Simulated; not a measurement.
# TaGa3: a trial structure relaxed

Aim: relax TaGa3 from this start, Cu3Au (L1_2) type (Pm-3m, No. 221), and see where it ends.

Method: DFT PBE, scalar-relativistic, plane waves, PAW.

## Step 1: The structure to begin with

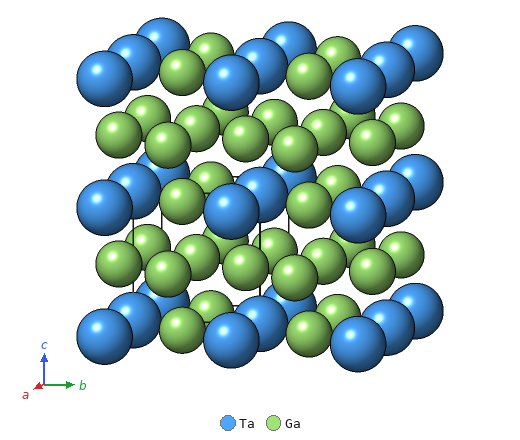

Start, viewed slightly off an axis; tantalum blue, gallium green. 2×2×2 cells are drawn. Atoms on the faces are drawn again on the opposite ones.

Structure file:

```cif
data_structure
_symmetry_space_group_name_H-M 'P 1'
_symmetry_Int_Tables_number 1
_cell_length_a 3.9491
_cell_length_b 3.9491
_cell_length_c 3.9491
_cell_angle_alpha 90.000
_cell_angle_beta 90.000
_cell_angle_gamma 90.000
_cell_volume 61.59
loop_
_atom_site_label
_atom_site_type_symbol
_atom_site_fract_x
_atom_site_fract_y
_atom_site_fract_z
_atom_site_occupancy
Ta1 Ta 0.00000 0.00000 0.00000 1
Ga1 Ga 0.00000 0.50000 0.50000 1
Ga2 Ga 0.50000 0.00000 0.50000 1
Ga3 Ga 0.50000 0.50000 0.00000 1
```

This is candidate A: Cu3Au (L1_2) type (Pm-3m, No. 221).

## Step 2: Quick check of gap, pressure and forces (candidate A)

Contents of input.yaml:

```yaml
crystal:
  lattice:
    - [3.9491020187, 0.0, 0.0]
    - [0.0, 3.9491020187, 0.0]
    - [0.0, 0.0, 3.9491020187]
  atoms:
    - { symbol: Ta, position: [0.0, 0.0, 0.0] }
    - { symbol: Ga, position: [0.0, 0.5, 0.5] }
    - { symbol: Ga, position: [0.5, 0.0, 0.5] }
    - { symbol: Ga, position: [0.5, 0.5, 0.0] }
basis:
  ecutwfc: 420
kpoints:
  mp_grid: { grid: [4, 4, 4] }
hamiltonian:
  xc: pbe
scf:
  occupations: { method: gaussian, width: 0.1 }
  lower_state_search: "off"
output:
  forces: true
  stress: true
  eigenvalues: true
```

Command:

```bash
$ dft run input.yaml --threads 1 --pin off --max-ram 2560MiB --backend cpu --events-out ev --progress --plain --runs-dir out
```

The log of the run (excerpt; [...] marks lines left out):

```text
[...]
SCF converged after 6 iterations
Free energy (F): -21281.218690 eV
[...]
E sigma→0 (E₀):  -21281.210223 eV
Entropy (-TS):   -0.016934 eV (-4.233 meV/atom)
Fermi energy:    15.941009 eV
[...]
--- Forces (eV/Å), atoms counted from 1 ---
  atom   1  Ta     0.00000000    -0.00000000     0.00000000
  atom   2  Ga     0.00000000     0.00000000     0.00000000
  atom   3  Ga    -0.00000000    -0.00000000    -0.00000000
  atom   4  Ga    -0.00000000     0.00000000     0.00000000
[...]
--- Stress (GPa, compression-positive) ---
        8.293881      -0.000000       0.000000
        0.000000       8.293881       0.000000
        0.000000       0.000000       8.293881
  P = ⅓ Tr σ = 8.2939 GPa (82.939 kbar)
--- Band table (eV; the first three rows and the last of 10) ---
[...]
```

It took 1.6 s on 1 thread of Arm Neoverse V1, shared host; peak memory 0.3 GiB.

The probe gives pressure 8.3 GPa, largest force 0.00 eV/Å, gap on this mesh none (metal). With stress or forces this large, a rough relaxation on a coarse mesh goes ahead of the careful one.

## Step 3: Coarse relaxation (candidate A)

Changes to input.yaml since step 2:

```diff
@@ -23 +23,6 @@
   eigenvalues: true
+relax:
+  adjacent_minimum: "off"
+  f_tol: 0.04
+  max_steps: 70
+  cell: { stress_tol: 0.4 }
```

Command:

```bash
$ dft run input.yaml --threads 1 --pin off --max-ram 2560MiB --backend cpu --events-out ev --progress --plain --runs-dir out
```

The log of the run:

```text
Warning: RAYON_NUM_THREADS=1 ignored (pool sized by the plan → 1); use --threads N
Engine: dft, aarch64-unknown-linux-gnu
Pseudopotentials: kind: paw
Pseudopotential: Ta, paw, valence charge 13, recommended cutoff 420 eV (normal), Ta.paw
Pseudopotential: Ga, paw, valence charge 13, recommended cutoff 420 eV (normal), Ga.paw
Functional definition: PBE
  parameter kappa = 0.804
  parameter beta = 0.06672455060314922
  exchange = pbe_x(kappa = kappa, mu = beta*pi^2/3)
  correlation = pbe_c(beta = beta)
Crystal: 4 atoms, lattice volume = 61.588 Å³
Basis set: ecut = 420 eV, 1213 PW (Γ), exchange–correlation on 54×54×54 points (8 copies of the dense FFT grid, shifted against one another)
Bands: 32, of which v1, the nominal top of the filled ones, is band 26 counted from 1 (25 counted from 0)
Symmetry: 48 space group operations
Space group: Pm-3m (ITA 221), of the structure as read, at distance tolerance 3.9e-5 Å
k-points: 10 of 64
Non-local potential: Ta, projectors of the file, l = 0: 3, l = 1: 2, l = 2: 2, l = 3: 1
Non-local potential: Ga, projectors of the file, l = 0: 2, l = 1: 2, l = 2: 3, l = 3: 1
PAW form: soft (Blöchl's): semilocal exchange-correlation on the pseudo side does not see the compensation charge
PAW one-centre angular grid: Ta, 590 points (default); XC on 64 Gauss nodes
PAW one-centre angular grid: Ga, 590 points (default); XC on 64 Gauss nodes
Initial density: superposition of atomic densities (neutral atoms: chi_scale 0, normalization atom), corrected by the library's trained network
Initial wavefunctions: pseudopotential atomic-orbital guess
Functional: x = pbe(κ = 0.804, μ = 0.2195149727645171), c = pbe(β = 0.06672455060314922)
SCF iter   1: F=—  HF=-21281.218853 eV  |F-HF|=—  |Δ(HF+E_count)|=         —  Δρ=3.21e-3  dr2=7.01e-3  ethr=1.77e-3  ⟨swp⟩=5.3  Hψ=1366  notcnv=0
preconditioner: auto → Kerker (q_TF=auto, 2.652 Å⁻¹)  [metal: Δε(μ)=0.059 eV  Ē_g=14.578 eV  σ=0.100 eV  W_gap=0.31  n_scr=18 (ndim 8)  ℏωp=31.4 eV  f_vac=0.000  D(μ)=3.21/eV (n_scr^D=26)]
SCF iter   2: F=—  HF=-21281.218711 eV  |F-HF|=—  |Δ(HF+E_count)|=   1.42e-4  Δρ=1.89e-3  dr2=2.25e-3  ethr=1.35e-5  ⟨swp⟩=1.1  Hψ=406  notcnv=0
SCF iter   3: F=—  HF=-21281.218761 eV  |F-HF|=—  |Δ(HF+E_count)|=   4.96e-5  Δρ=5.50e-4  dr2=1.69e-4  ethr=4.34e-6  ⟨swp⟩=3.0  Hψ=580  notcnv=0
SCF iter   4: F=—  HF=-21281.218660 eV  |F-HF|=—  |Δ(HF+E_count)|=   1.00e-4  Δρ=2.40e-4  dr2=3.88e-5  ethr=3.26e-7  ⟨swp⟩=2.0  Hψ=518  notcnv=0
SCF iter   5: F=—  HF=-21281.218690 eV  |F-HF|=—  |Δ(HF+E_count)|=   2.96e-5  Δρ=9.58e-5  dr2=3.45e-6  ethr=7.46e-8  ⟨swp⟩=2.0  Hψ=518  notcnv=0
SCF iter   6: F=-21281.218690 eV  HF=-21281.218690 eV  |F-HF|=4.00e-8  |Δ(HF+E_count)|=   3.41e-7  Δρ=1.66e-5  dr2=9.16e-8  ethr=1.92e-10  ⟨swp⟩=5.8  Hψ=1471  notcnv=0
SCF 1 converged in 6 iterations: F = -21281.218690 eV  dr2 = 9.16e-8
relax step   1: F+E_penalty+E_count = -21281.21869027 eV  Δ(F+E_penalty+E_count) = +0.000e0 eV  max|allowed force component| = 1.024e-28 eV/Å  Δτ_max = 0.0000 Å  P = +8.294 GPa  Ω = 61.588 Å³  (6 SCF iters, dr2 threshold 1.00e-7 eV, accepted)
Crystal: 4 atoms, lattice volume = 67.788 Å³
Basis set: ecut = 420 eV, 1357 PW (Γ), exchange–correlation on 54×54×54 points (8 copies of the dense FFT grid, shifted against one another)
Initial density: handed on by an earlier stage of this run
Initial wavefunctions: those handed on with the density
iter 1 solved again at ethr=2.51e-4 eV; its pass at ethr=3.10e-3 eV (dr2=1.30e-1 eV) is discarded
SCF iter   1: F=—  HF=-21281.306335 eV  |F-HF|=—  |Δ(HF+E_count)|=         —  Δρ=8.37e-3  dr2=1.29e-1  ethr=2.51e-4  ⟨swp⟩=1.0  Hψ=1743  notcnv=0
preconditioner: auto → Kerker (q_TF=auto, 2.610 Å⁻¹)  [metal: Δε(μ)=0.036 eV  Ē_g=14.289 eV  σ=0.100 eV  W_gap=0.20  n_scr=18 (ndim 8)  ℏωp=29.9 eV  f_vac=0.000  D(μ)=4.31/eV (n_scr^D=32)]
SCF iter   2: F=—  HF=-21281.286574 eV  |F-HF|=—  |Δ(HF+E_count)|=   1.98e-2  Δρ=2.55e-3  dr2=9.07e-3  ethr=2.49e-4  ⟨swp⟩=2.0  Hψ=377  notcnv=0
SCF iter   3: F=—  HF=-21281.283919 eV  |F-HF|=—  |Δ(HF+E_count)|=   2.65e-3  Δρ=1.57e-3  dr2=2.40e-3  ethr=1.74e-5  ⟨swp⟩=2.0  Hψ=511  notcnv=0
SCF iter   4: F=—  HF=-21281.283164 eV  |F-HF|=—  |Δ(HF+E_count)|=   7.55e-4  Δρ=6.43e-4  dr2=3.01e-4  ethr=4.61e-6  ⟨swp⟩=2.0  Hψ=525  notcnv=0
SCF iter   5: F=—  HF=-21281.283048 eV  |F-HF|=—  |Δ(HF+E_count)|=   1.16e-4  Δρ=2.27e-4  dr2=3.07e-5  ethr=5.80e-7  ⟨swp⟩=2.0  Hψ=531  notcnv=0
SCF iter   6: F=—  HF=-21281.283049 eV  |F-HF|=—  |Δ(HF+E_count)|=   5.88e-7  Δρ=5.17e-5  dr2=1.60e-6  ethr=5.91e-8  ⟨swp⟩=2.0  Hψ=553  notcnv=0
SCF iter   7: F=-21281.283048 eV  HF=-21281.283048 eV  |F-HF|=3.01e-8  |Δ(HF+E_count)|=   4.60e-7  Δρ=1.73e-5  dr2=1.31e-7  ethr=7.69e-10  ⟨swp⟩=6.6  Hψ=1469  notcnv=0
SCF 2 converged in 7 iterations: F = -21281.283048 eV  dr2 = 1.31e-7
relax step   2: F+E_penalty+E_count = -21281.28304836 eV  Δ(F+E_penalty+E_count) = -6.436e-2 eV  max|allowed force component| = 1.084e-29 eV/Å  Δτ_max = 0.0000 Å  P = -3.764 GPa  Ω = 67.788 Å³  energy of the carried Pulay correction = -2.589e-3 eV  (7 SCF iters, dr2 threshold 4.00e-7 eV, accepted)
Crystal: 4 atoms, lattice volume = 65.723 Å³
Basis set: ecut = 420 eV, 1309 PW (Γ), exchange–correlation on 54×54×54 points (8 copies of the dense FFT grid, shifted against one another)
iter 1 solved again at ethr=1.81e-5 eV; its pass at ethr=3.10e-3 eV (dr2=9.41e-3 eV) is discarded
SCF iter   1: F=—  HF=-21281.313688 eV  |F-HF|=—  |Δ(HF+E_count)|=         —  Δρ=2.33e-3  dr2=9.38e-3  ethr=1.81e-5  ⟨swp⟩=1.4  Hψ=1581  notcnv=0
preconditioner: auto → Kerker (q_TF=auto, 2.624 Å⁻¹)  [metal: Δε(μ)=0.056 eV  Ē_g=14.188 eV  σ=0.100 eV  W_gap=0.30  n_scr=18 (ndim 8)  ℏωp=30.4 eV  f_vac=0.000  D(μ)=2.94/eV (n_scr^D=26)]
SCF iter   2: F=—  HF=-21281.312115 eV  |F-HF|=—  |Δ(HF+E_count)|=   1.57e-3  Δρ=8.89e-4  dr2=1.12e-3  ethr=1.80e-5  ⟨swp⟩=2.0  Hψ=383  notcnv=0
SCF iter   3: F=—  HF=-21281.311815 eV  |F-HF|=—  |Δ(HF+E_count)|=   3.00e-4  Δρ=4.95e-4  dr2=2.15e-4  ethr=2.16e-6  ⟨swp⟩=2.0  Hψ=508  notcnv=0
SCF iter   4: F=—  HF=-21281.311765 eV  |F-HF|=—  |Δ(HF+E_count)|=   4.96e-5  Δρ=2.12e-4  dr2=3.19e-5  ethr=4.14e-7  ⟨swp⟩=2.0  Hψ=528  notcnv=0
SCF iter   5: F=—  HF=-21281.311757 eV  |F-HF|=—  |Δ(HF+E_count)|=   7.82e-6  Δρ=6.28e-5  dr2=1.95e-6  ethr=6.13e-8  ⟨swp⟩=2.0  Hψ=551  notcnv=0
SCF iter   6: F=-21281.311757 eV  HF=-21281.311757 eV  |F-HF|=5.55e-8  |Δ(HF+E_count)|=   1.99e-8  Δρ=9.23e-6  dr2=7.04e-8  ethr=7.69e-10  ⟨swp⟩=5.8  Hψ=1494  notcnv=0
SCF 3 converged in 6 iterations: F = -21281.311757 eV  dr2 = 7.04e-8
relax step   3: F+E_penalty+E_count = -21281.31175706 eV  Δ(F+E_penalty+E_count) = -2.871e-2 eV  max|allowed force component| = 2.971e-29 eV/Å  Δτ_max = 0.0000 Å  P = -0.451 GPa  Ω = 65.723 Å³  energy of the carried Pulay correction = -1.755e-3 eV  (6 SCF iters, dr2 threshold 4.00e-7 eV, accepted)
Crystal: 4 atoms, lattice volume = 65.473 Å³
iter 1 solved again at ethr=2.67e-7 eV; its pass at ethr=3.10e-3 eV (dr2=1.39e-4 eV) is discarded
SCF iter   1: F=—  HF=-21281.312239 eV  |F-HF|=—  |Δ(HF+E_count)|=         —  Δρ=2.86e-4  dr2=1.44e-4  ethr=2.67e-7  ⟨swp⟩=2.0  Hψ=1486  notcnv=0
preconditioner: auto → Kerker (q_TF=auto, 2.626 Å⁻¹)  [metal: Δε(μ)=0.057 eV  Ē_g=14.253 eV  σ=0.100 eV  W_gap=0.30  n_scr=18 (ndim 8)  ℏωp=30.4 eV  f_vac=0.000  D(μ)=3.23/eV (n_scr^D=26)]
SCF iter   2: F=—  HF=-21281.312222 eV  |F-HF|=—  |Δ(HF+E_count)|=   1.65e-5  Δρ=1.08e-4  dr2=1.73e-5  ethr=2.67e-7  ⟨swp⟩=1.8  Hψ=341  notcnv=0
SCF iter   3: F=—  HF=-21281.312218 eV  |F-HF|=—  |Δ(HF+E_count)|=   4.22e-6  Δρ=5.25e-5  dr2=2.51e-6  ethr=3.33e-8  ⟨swp⟩=3.0  Hψ=560  notcnv=0
SCF iter   4: F=-21281.312217 eV  HF=-21281.312217 eV  |F-HF|=2.10e-7  |Δ(HF+E_count)|=   8.00e-7  Δρ=2.29e-5  dr2=3.38e-7  ethr=7.69e-10  ⟨swp⟩=6.8  Hψ=1505  notcnv=0
SCF 4 converged in 4 iterations: F = -21281.312217 eV  dr2 = 3.38e-7
relax step   4: F+E_penalty+E_count = -21281.31221706 eV  Δ(F+E_penalty+E_count) = -4.600e-4 eV  max|allowed force component| = 3.037e-29 eV/Å  Δτ_max = 0.0000 Å  P = -0.007 GPa  Ω = 65.473 Å³  energy of the carried Pulay correction = -1.652e-3 eV  (4 SCF iters, dr2 threshold 4.00e-7 eV, accepted)
Initial wavefunctions: pseudopotential atomic-orbital guess (no wavefunctions were taken with the density)
iter 1 solved again at ethr=2.56e-8 eV; its pass at ethr=3.10e-3 eV (dr2=1.33e-5 eV) is discarded
SCF iter   1: F=—  HF=-21281.312548 eV  |F-HF|=—  |Δ(HF+E_count)|=         —  Δρ=8.75e-4  dr2=1.19e-5  ethr=2.56e-8  ⟨swp⟩=3.0  Hψ=2037  notcnv=0
preconditioner: auto → Kerker (q_TF=auto, 2.626 Å⁻¹)  [metal: Δε(μ)=0.057 eV  Ē_g=14.259 eV  σ=0.100 eV  W_gap=0.29  n_scr=18 (ndim 8)  ℏωp=30.4 eV  f_vac=0.000  D(μ)=3.27/eV (n_scr^D=26)]
SCF iter   2: F=—  HF=-21281.313572 eV  |F-HF|=—  |Δ(HF+E_count)|=   1.02e-3  Δρ=4.49e-4  dr2=4.29e-6  ethr=2.28e-8  ⟨swp⟩=2.8  Hψ=523  notcnv=0
SCF iter   3: F=—  HF=-21281.313917 eV  |F-HF|=—  |Δ(HF+E_count)|=   3.45e-4  Δρ=5.66e-5  dr2=1.96e-7  ethr=8.25e-9  ⟨swp⟩=2.0  Hψ=492  notcnv=0
SCF iter   4: F=—  HF=-21281.313921 eV  |F-HF|=—  |Δ(HF+E_count)|=   4.53e-6  Δρ=1.67e-5  dr2=2.74e-8  ethr=3.77e-10  ⟨swp⟩=2.0  Hψ=541  notcnv=0
SCF iter   5: F=-21281.313922 eV  HF=-21281.313922 eV  |F-HF|=4.37e-10  |Δ(HF+E_count)|=   4.04e-7  Δρ=1.93e-6  dr2=2.13e-9  ethr=4.92e-12  ⟨swp⟩=3.0  Hψ=1263  notcnv=0
SCF 5 converged in 5 iterations: F = -21281.313922 eV  dr2 = 2.13e-9
relax step   5: F+E_penalty+E_count = -21281.31392179 eV  Δ(F+E_penalty+E_count) = -1.705e-3 eV  max|allowed force component| = 1.078e-29 eV/Å  Δτ_max = 0.0000 Å  P = +0.006 GPa  Ω = 65.473 Å³  stress off target by 5.63e-3 GPa  SCF on the basis re-selected at this cell (its energy is not comparable with the rows above)  (5 SCF iters)
basis re-selected at this cell: Δ(F+E_penalty+E_count) = -1.705e-3 eV, ΔP = +0.012 GPa vs the last step (what re-selecting the basis moved, of the pressure what is left beyond the Pulay correction that the steps carried, after the strain that the cell walked since its last selection, with what the two solves' SCF thresholds leave and, on support functions, any second-order correction that the steps lacked; it is no measure of the basis error at this ecutwfc). This SCF's stress stands 5.63e-3 GPa from its target on what of the cell is left free (relax.cell.stress_tol is 4.00e-1 GPa) and its largest allowed force component is 1.08e-29 eV/Å (relax.f_tol is 4.00e-2 eV/Å): within both
SCF converged after 5 iterations
Free energy (F): -21281.313922 eV
Harris-Foulkes:  -21281.313922 eV  (|F-HF|=4.37e-10)
Internal energy: -21281.297564 eV  (E = F + TS)
E sigma→0 (E₀):  -21281.305743 eV
Entropy (-TS):   -0.016358 eV (-4.089 meV/atom)
Fermi energy:    14.830336 eV
--- Per-component energies (eV) ---
  E_band       = -109.735455
  E_kinetic    = 714.336016
  E_local      = -5526.581776  (includes V_loc(G=0)·N_el)
  E_nonlocal   = 1285.460270
  E_hartree    = 2568.667443
  E_xc         = -427.482220
  E_vxc        = -380.377417  (∫ρ·V_xc dr)
  E_paw        = -14359.142149  (= ΣΔE_a)
  E_vpaw       = -1339.908112  (= ΣTr[D̂ρ^β])
  E_aug_tail   = -0.000185  (compensation charges beyond the density's cutoff)
  E_ewald      = -5536.554963
  E_smearing   = -0.016358  (= −TS)
  E_closure    = -0.000000  (closes the sum)
  Σ components = -21281.313922   (vs F -21281.313922, Δ=0.00e0)
--- Forces (eV/Å), atoms counted from 1 ---
  atom   1  Ta     0.00000000    -0.00000000     0.00000000
  atom   2  Ga     0.00000000     0.00000000     0.00000000
  atom   3  Ga     0.00000000    -0.00000000     0.00000000
  atom   4  Ga     0.00000000    -0.00000000     0.00000000
  max |Σ_I F_I| component: 6.42e-29 eV/Å
--- Stress (GPa, compression-positive) ---
        0.005634       0.000000       0.000000
        0.000000       0.005634       0.000000
        0.000000       0.000000       0.005634
  P = ⅓ Tr σ = 0.0056 GPa (0.056 kbar)
--- Band table (eV; the first three rows and the last of 10) ---
  k-point 0: bands = ["-53.9500", "-20.4639", "-20.4639", "-20.4639", "-0.9508", "-0.9112", "-0.9112", "-0.9112", "-0.7624", "-0.7624", "-0.6009", "-0.6009", "-0.6009", "-0.5379", "-0.5379", "-0.3913", "-0.3913", "-0.3913", "-0.3879", "2.5107", "10.2487", "10.2487", "12.0432", "12.0432", "12.0432", "14.7741", "14.7741", "14.7741", "16.2517", "17.8608", "17.8608", "19.0959"]
  k-point 1: bands = ["-53.9498", "-20.4779", "-20.4633", "-20.4633", "-0.8930", "-0.8930", "-0.8450", "-0.8450", "-0.7389", "-0.7073", "-0.6173", "-0.5933", "-0.5933", "-0.5785", "-0.5371", "-0.4705", "-0.4705", "-0.4238", "-0.3912", "3.1567", "7.9033", "10.7078", "11.7969", "11.7969", "13.2110", "14.8292", "14.9676", "14.9676", "15.0630", "17.3165", "19.5439", "19.5439"]
  k-point 2: bands = ["-53.9496", "-20.4918", "-20.4627", "-20.4627", "-0.8722", "-0.8114", "-0.6998", "-0.6998", "-0.6978", "-0.6621", "-0.6540", "-0.6540", "-0.6363", "-0.6246", "-0.5601", "-0.5601", "-0.5453", "-0.4782", "-0.3912", "4.8187", "5.2790", "11.5323", "11.5323", "11.6502", "13.0855", "14.8867", "14.9255", "15.5579", "15.5579", "16.6825", "18.0119", "18.3506"]
  k-point 9: bands = ["-53.9489", "-20.4843", "-20.4843", "-20.4843", "-0.8328", "-0.8279", "-0.8279", "-0.8279", "-0.7185", "-0.7185", "-0.7185", "-0.6134", "-0.6134", "-0.6134", "-0.5475", "-0.5475", "-0.4055", "-0.4055", "-0.4055", "8.0052", "8.0052", "8.0052", "9.4394", "10.8480", "10.8480", "10.8480", "14.5446", "15.8590", "15.8590", "17.9889", "17.9889", "17.9889"]
--- Relaxed structure (4 steps of the walk, 4 accepted, 1 SCFs on fresh bases) ---
  F+E_penalty+E_count = -21281.31392179 eV   max|allowed force component| = 1.078e-29 eV/Å   (the final SCF, on the basis selected at the relaxed cell)
  cell:  # Å, volume = 65.4735 Å³
    - [4.03046505245453, -1.7975346147614202e-33, 1.6851887013388314e-33]
    - [-1.348150961071065e-33, 4.03046505245453, 0.0]
    - [1.6851887013388314e-33, 0.0, 4.03046505245453]
  atoms:
    - { symbol: Ta, position: [7.1527583698564685e-34, -6.177382228513659e-34, -2.601003043584609e-34] }
    - { symbol: Ga, position: [-1.4955767500611902e-33, 0.49999999999999994, 0.49999999999999994] }
    - { symbol: Ga, position: [0.49999999999999994, 4.226629945825142e-34, 0.49999999999999994] }
    - { symbol: Ga, position: [0.49999999999999994, 0.49999999999999994, 2.601003043584606e-34] }
```

It took 8.2 s on 1 thread of Arm Neoverse V1, shared host; peak memory 0.32 GiB.

Relaxation path:

| step | energy from step 1 (eV/cell) | largest force component (eV/Å) | pressure (GPa) | volume (Å³) |
| --- | --- | --- | --- | --- |
| 1 | 0.0000 | 0.0000 | 8.29 | 61.59 |
| 2 | -0.0644 | 0.0000 | -3.76 | 67.79 |
| 3 | -0.0931 | 0.0000 | -0.45 | 65.72 |
| 4 | -0.0935 | 0.0000 | -0.01 | 65.47 |
| 5 | -0.0952 | 0.0000 | 0.01 | 65.47 |

Step 1 is the start. Step 5 repeats the geometry before it on a plane-wave basis chosen anew for that cell, so its energy need not be comparable with the rows above.

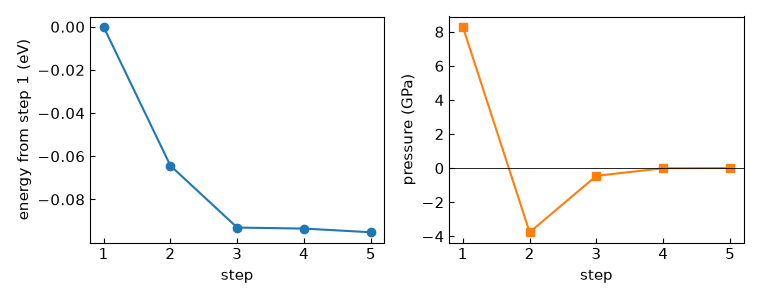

Energy and pressure along the relaxation.

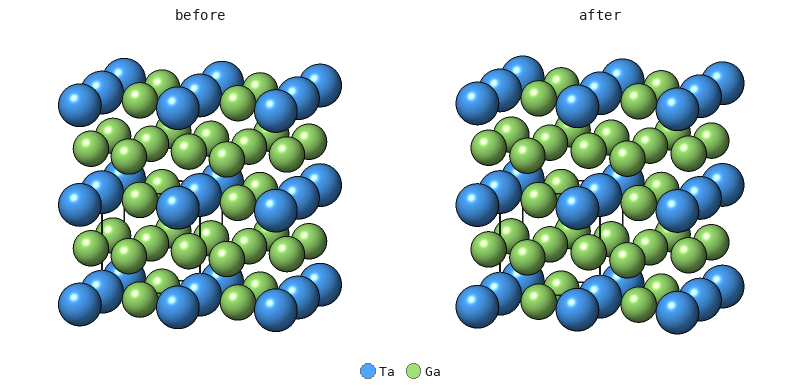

The structure before (left) and after (right) the relaxation, drawn at the same scale.

|  | before | after | change |
| --- | --- | --- | --- |
| a (Å) | 3.949 | 4.030 | +2.1 % |
| b (Å) | 3.949 | 4.030 | +2.1 % |
| c (Å) | 3.949 | 4.030 | +2.1 % |
| volume (Å³/atom) | 15.40 | 16.37 | +6.3 % |
| shortest distance (Å) | 2.792 | 2.850 | +2.1 % |
| space group (0.01 Å) | Pm-3m | Pm-3m | same |

Forces and stress were held to the start's 48 operations: a distortion of lower symmetry was not tested.

(Part 1 of 3 ends here.)
